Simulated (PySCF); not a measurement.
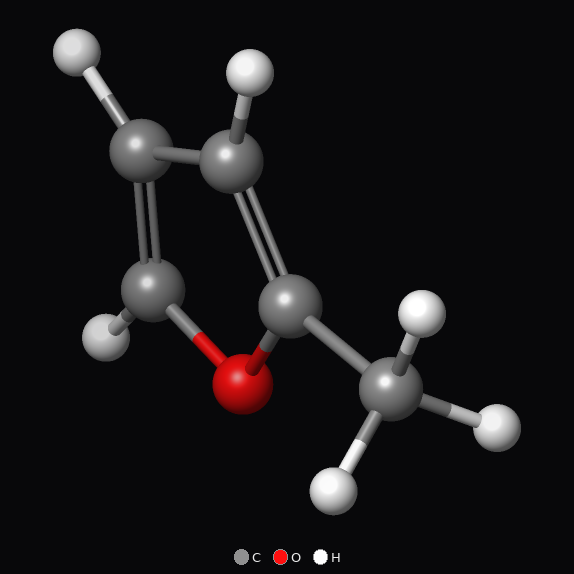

Rendered structure (ball-and-stick style).

What is the molecular formula?

C₅H₆O, 12 atoms: 5 carbon, 6 hydrogen and 1 oxygen.

Which point group does it belong to?

Cs.

Give a SMILES string for it.

Cc1ccco1

Does it have rings?

Independent rings (smallest set): 1 of 5 members, 1 of them aromatic.

Count the bonded pairs by element.

6 C–H, 4 C–C, 2 C–O.

More results for the same structure follow; atom numbers are the same in all pictures, views and colours differ. Computed geometry: PBE0-D3(BJ)/def2-SVP optimisation. No frequency run is at hand to confirm it as a minimum.

### Shape

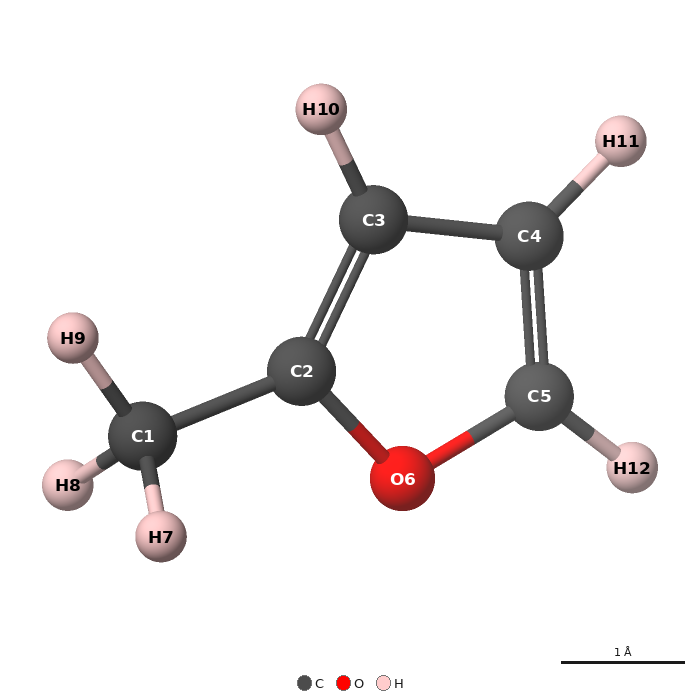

Atoms carry their numbers in the input. No frequency run is at hand to confirm it as a minimum.

List the bonds and their lengths.

```
  bond  length (Å)     order
 C1–C2       1.481    single
 C1–H7       1.102    single
 C1–H8       1.102    single
 C1–H9       1.098    single
 C2–C3       1.366  aromatic
 C2–O6       1.354  aromatic
 C3–C4       1.431  aromatic
C3–H10       1.088    single
 C4–C5       1.361  aromatic
C4–H11       1.088    single
 C5–O6       1.350  aromatic
C5–H12       1.087    single
```

### Quadrupole coupling

No frequency run is at hand to confirm it as a minimum. Electric field gradients from the ground-state density, PBE0/pcSseg-1 in chloroform (IEF-PCM) (PySCF 2.14.0), non-relativistic apart from any core potentials.

Give the largest field-gradient component, the quadrupole coupling constant and the asymmetry for 17O at O6 (Q = −25.6 mb), 2H at H7 (Q = 2.86 mb), 2H at H9 (Q = 2.86 mb), 2H at H10 (Q = 2.86 mb), 2H at H11 (Q = 2.86 mb).

| atom | V_zz (a.u.) | e²qQ/h (MHz) | η |
| --- | --- | --- | --- |
| O6 | 1.430 | −8.60 | 0.03 |
| H7 | 0.287 | 0.193 | 0.03 |
| H9 | 0.294 | 0.197 | 0.04 |
| H10 | 0.316 | 0.212 | 0.08 |
| H11 | 0.316 | 0.212 | 0.07 |

### NMR shielding

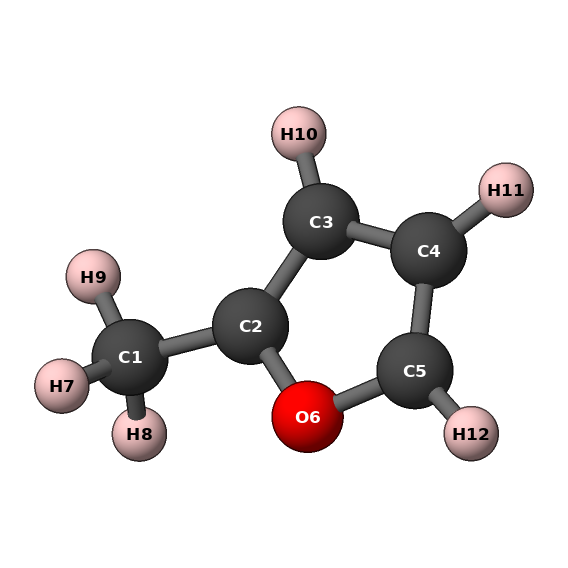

No frequency run is at hand to confirm it as a minimum. Properties computed with GIAO ωB97X-D/pcSseg-1 NMR shielding, non-relativistic, IEF-PCM chloroform (PySCF 2.14.0). Principal shieldings σ11 ≤ σ22 ≤ σ33, span Ω = σ33 − σ11, skew κ = 3(σiso − σ22)/Ω.

Give the shielding tensors of the O atoms.

```csv
atom,σ11,σ22,σ33,σiso,Ω,κ
O6,−97.8,−53.4,240.4,29.7,338.2,0.74
```

Shieldings and span in ppm.

### Levels of theory compared

No frequency run is at hand to confirm it as a minimum. Program: PySCF 2.14.0.

Tabulate HOMO–LUMO gap (eV) at these levels: BHandHLYP/aug-pcX-1 (pcseg-1 on H); PBE0/def2-SVPD; PBE0/def2-SVPD in chloroform (IEF-PCM); PBE0/def2-SVPD in cyclohexane (IEF-PCM); PBE0/pcSseg-1 in chloroform (IEF-PCM); PBE0/pcSseg-1 in cyclohexane (IEF-PCM); PBE0/pcSseg-1 in dimethylsulfoxide (IEF-PCM); WP04/pcSseg-1 in chloroform (IEF-PCM); ωB97X-D/pcSseg-1 in chloroform (IEF-PCM).

```tsv
level	HOMO–LUMO gap (eV)
BHandHLYP/aug-pcX-1 (pcseg-1 on H)	7.85
PBE0/def2-SVPD	6.70
PBE0/def2-SVPD in chloroform (IEF-PCM)	6.70
PBE0/def2-SVPD in cyclohexane (IEF-PCM)	6.70
PBE0/pcSseg-1 in chloroform (IEF-PCM)	6.80
PBE0/pcSseg-1 in cyclohexane (IEF-PCM)	6.80
PBE0/pcSseg-1 in dimethylsulfoxide (IEF-PCM)	6.80
WP04/pcSseg-1 in chloroform (IEF-PCM)	5.72
ωB97X-D/pcSseg-1 in chloroform (IEF-PCM)	10.40
```

### Polarisability

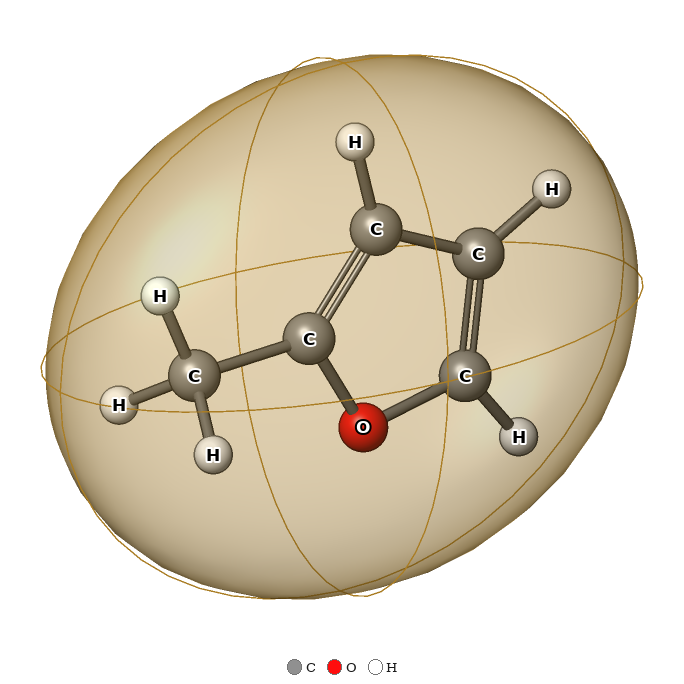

The ellipsoid shows the static dipole polarisability: its half-axes are proportional to the principal values. No frequency run is at hand to confirm it as a minimum. Computed with PBE0/def2-SVPD in cyclohexane (IEF-PCM) (PySCF 2.14.0).

Give the principal values, the mean and the anisotropy.

Principal values 47.2, 70.7, 85.8 bohr³; mean 67.9 bohr³ (10.06 Å³); anisotropy 33.7 bohr³, so the longest axis is 1.82 times the shortest.

Timing: 10 timed runs behind this (inputs of 12 atoms) took 16 to 37 s of wall time each (median 21 s), on one thread (processor not recorded). Among them: WP04/pcSseg-1 NMR shielding, 16 s; PBE0/pcSseg-1 NMR shielding (3 runs), 16 to 18 s each; wB97X-D/pcSseg-1 NMR shielding, 17 s; TDDFT PBE0/def2-SVPD (3 runs), 25 to 27 s each; PBE0-D3(BJ)/def2-SVP geometry optimisation, 37 s. Each time covers all that its run computed.
